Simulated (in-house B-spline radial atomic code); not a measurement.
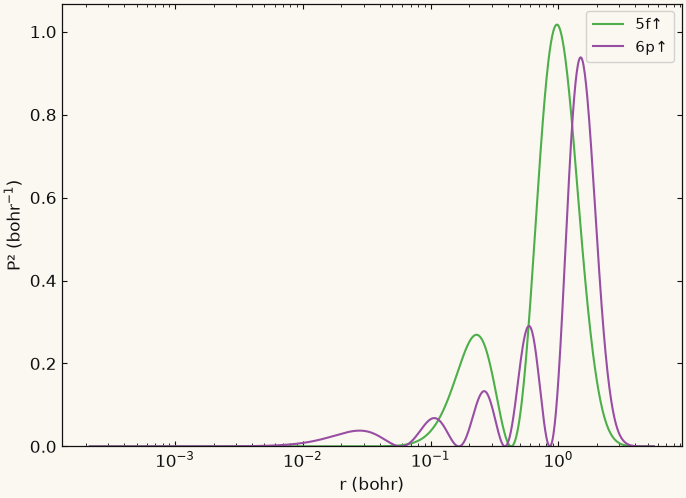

System: the neptunium ion Np⁶⁺, configuration [Rn] 5f1 (high spin). Method: scalar-relativistic (spin-free one-electron X2C) SCAN, spin-polarised, spherical fractional occupations, Fermi nucleus, basis-set limit; computed with an in-house B-spline radial code. Radial functions and radii carry no picture-change correction.

The plot shows the radial probability densities P² of 5f up and 6p up.

**Read the plot.**

5f up: outer maximum at 0.973 bohr, ⟨r⟩ = 1.17 bohr, 1 node, eigenvalue −73.8 eV; 6p up: outer maximum at 1.49 bohr, ⟨r⟩ = 1.59 bohr, 4 nodes, eigenvalue −89.0 eV.

The calculation behind this took 0.41 s (wall time) on one thread (processor not recorded).
